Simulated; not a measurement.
```tsv
atom	x (Å)	y (Å)	z (Å)
C	0.0649	0.6062	-0.3751
C	-0.6627	-0.4051	1.8803
Al	-1.7220	0.3131	0.3888
B	0.3586	0.5447	1.1639
Br	-3.8861	0.5692	-0.1946
H	0.4713	1.3818	-1.0314
H	0.1538	-0.3897	-0.8638
H	0.9941	1.3915	1.7486
H	-0.6087	-1.4498	1.5004
H	-0.8176	-0.4093	2.9635
```

Geometry: B3LYP-D3(BJ)/def2-SVP.

These are results of isolated molecule in a Gaussian basis; Kohn-Sham density functional theory, functional PBE0, not measurements.

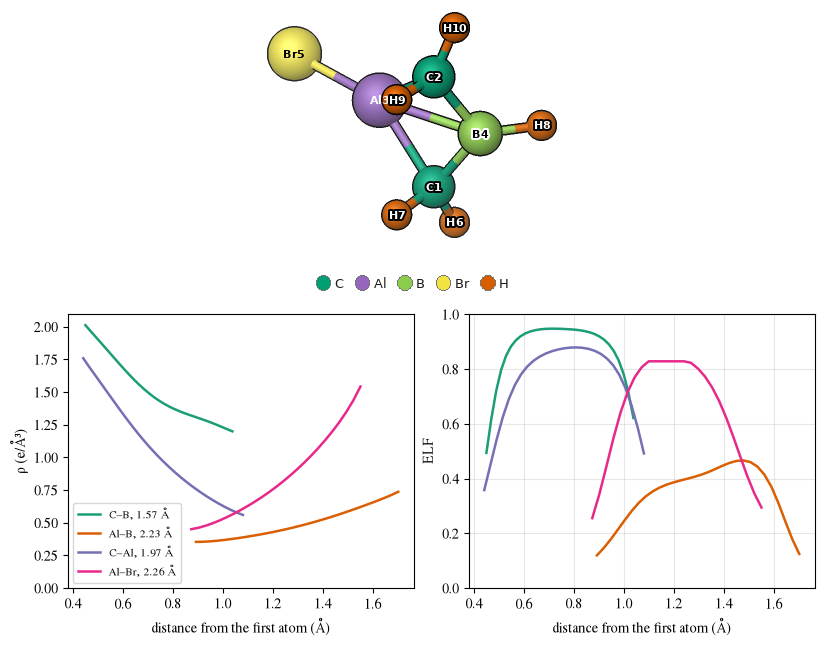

C$_{2}$H$_{5}$AlBBr. Total electron density and ELF along straight lines between neighbouring atoms. The curves leave out the atomic cores. The structure is drawn too.

**Compare the contacts.**

C–B (1.57 Å): the density is about 1.4 e/Å³ at the midpoint; the ELF peaks at about 0.95 between the atoms, as expected for a covalent bond.
Al–B (2.23 Å): ρ at the midpoint is about 0.4 e/Å³; the ELF is about 0.35 at the midpoint.
C–Al (1.97 Å): ρ is about 0.65 e/Å³ halfway; the ELF peaks at about 0.90 between the atoms (a polar covalent bond).
Al–Br (2.26 Å): ρ is about 0.66 e/Å³ halfway; the ELF peaks at about 0.85 in the valence shell of Br, 1.2 Å from its nucleus, and is about 0.85 at the midpoint.

The run behind this (10 atoms in its input) needed 14 s (wall time) on 2 threads of Arm Neoverse V1. The command was `dft run input.yaml --threads 2 --pin off --max-ram 4350MiB --events-out events.jsonl --progress --plain --runs-dir runs`. The host was shared, and the program was a development build.
